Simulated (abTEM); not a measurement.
# Atom columns of TiPt₃ along [001]: a STEM simulation

TiPt₃, cubic, space group Pm3̄m (No. 221), a = 3.946 Å. Multislice simulation (abTEM) with 200 keV electrons focused to a probe of 25 mrad half-angle, through 16 Å of crystal along [001], averaged over 2 snapshots of vibrating atoms. The potential is that of free atoms plus the change by bonding from a density by PBE in GPAW (a 450 eV cutoff and 6 × 6 × 6 k-points). The annular bright-field detector collects from 12 to 25 mrad. Symbols in the lower left quarter mark the atom columns.

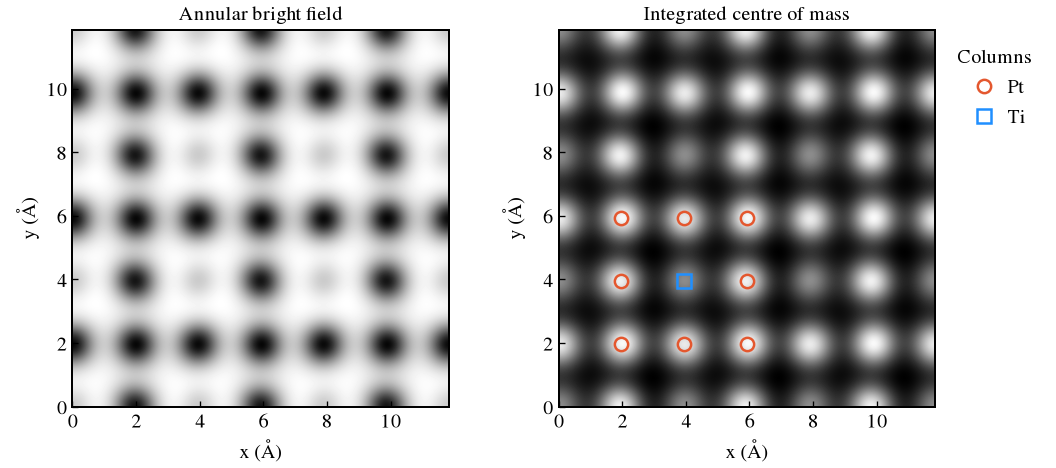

In the annular bright field atoms are dark: the Pt column lies about 27 % under the open gap and Ti about 5 %. The integrated centre-of-mass signal is built from the deflection of the beam and is bright on the atoms; here the Pt column is the brightest and Ti the faintest of the columns.

The structure is taken as given: this run doesn't tell whether it is the form that the compound takes at room conditions.

Measured cost: 18 s on 1 thread of Arm Neoverse N1, shared host (abTEM, STEM image, TiPt3).
